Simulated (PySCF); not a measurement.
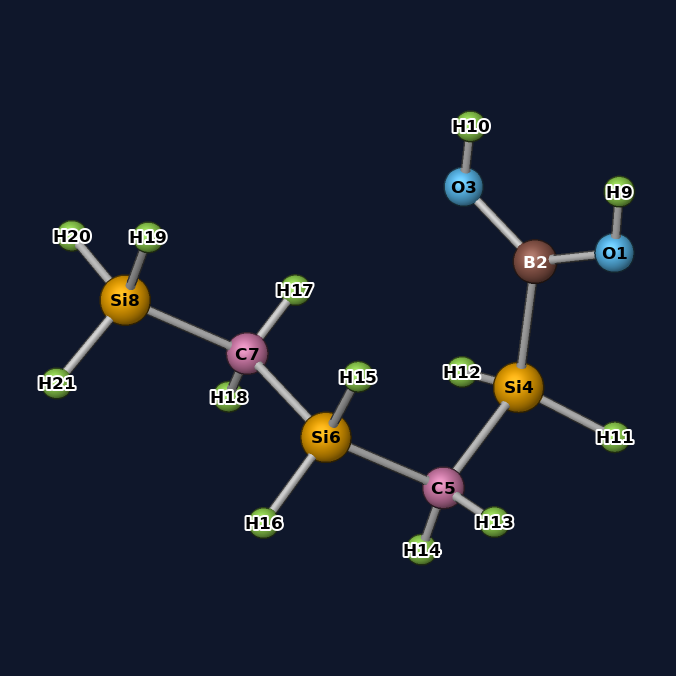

The questions are on isotropic NMR shieldings of the H atoms. The computed structure is the end point of a GFN2-xTB optimisation. No frequency run is at hand to confirm it as a minimum. Level of theory: GIAO PBE0/pcSseg-1 NMR shielding, non-relativistic, gas phase (PySCF 2.14.0).

Give the isotropic NMR shieldings of the H atoms atom by atom.

```tsv
atom	σ (ppm)
H9	27.66
H10	27.75
H11	27.67
H12	27.81
H13	31.85
H14	31.62
H15	27.61
H16	27.24
H17	31.16
H18	32.02
H19	27.94
H20	27.60
H21	27.85
```

The geometry is semi-empirical. Around B, Si such bond lengths and angles can be off by a tenth of an ångström or more and by several degrees, and values that hang on the shape move with them.

Timing: the PBE0/pcSseg-1 NMR shielding run behind this (21 atoms in its input) took 52 s (wall time) on one thread of Arm Neoverse V1, with a peak memory of 1.1 GiB. The host was shared with other jobs, which can slow a run.
